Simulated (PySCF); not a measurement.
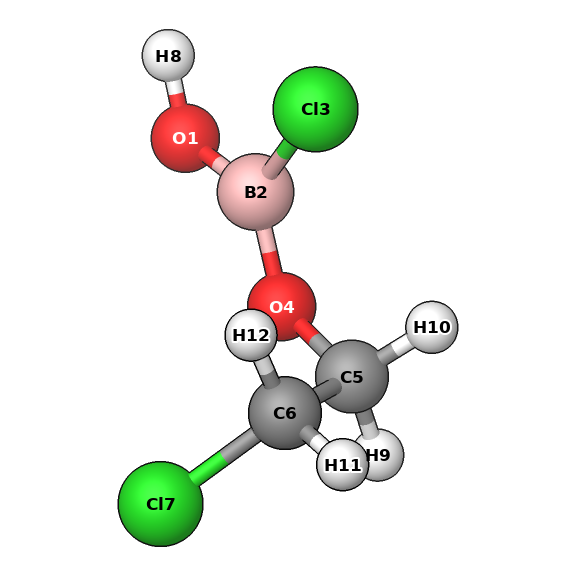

The computed structure is the end point of a GFN2-xTB optimisation. No frequency run is at hand to confirm it as a minimum. Properties computed with B3LYP/pcJ-1 indirect spin-spin coupling, non-relativistic, gas phase (PySCF 2.14.0). Isotopes: 11B, 13C, 1H, 17O.

Give the spin–spin coupling constants of these pairs, with the number of bonds between them: O1/B2, B2/O4, B2/C5, B2/H8, B2/H9.

```tsv
pair	bonds apart	J (Hz)
O1, B2	1	−26.2
B2, O4	1	−26.1
B2, C5	2	1.0
B2, H8	2	0.6
B2, H9	3	8.9
```

The geometry is semi-empirical. Around B such bond lengths and angles can be off by a tenth of an ångström or more and by several degrees, and values that hang on the shape move with them.

Time and hardware: the B3LYP/pcJ-1 indirect spin-spin coupling run behind this (12 atoms in its input) needed 80 s on one thread of Arm Neoverse N1, with a peak memory of 0.95 GiB. The host was shared with other jobs.
